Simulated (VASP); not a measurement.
# Where the states of oxygen lie on Cu(100)

One oxygen atom for every 4 surface atoms of Cu(100), relaxed over three sites of a slab four layers thick. Computed with RPBE in VASP (a plane-wave cutoff of 440 eV and 5 × 5 × 1 k-points). The lines show the states on the oxygen atom, the grey areas the mean over the Cu atoms of the surface layer.

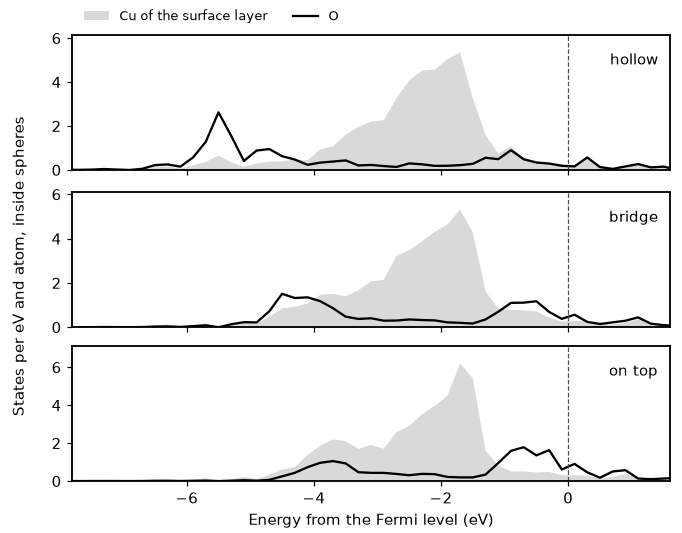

| site | energy above the lowest (eV) | shortest O–Cu distance (Å) | centre of the O states from −8 to 0 eV (eV) |
| --- | --- | --- | --- |
| hollow | 0.00 | 2.01 | −4.0 |
| bridge | 0.78 | 1.83 | −2.8 |
| on top | 1.96 | 1.73 | −2.0 |

Of these sites the hollow site has the lowest energy, 0.78 eV below the next, bridge. The centre of the oxygen states between −8 and 0 eV moves from −4.0 eV (hollow) to −2.0 eV (on top).

Wall times of the underlying runs (VASP, SCF, RPBE, Cu16O, 17 atoms, k-mesh 5×5×1, cutoff 440 eV): 3 runs, 42 to 71 s each, on 4 MPI ranks of Intel Xeon 6975P-C (Granite Rapids), shared host.
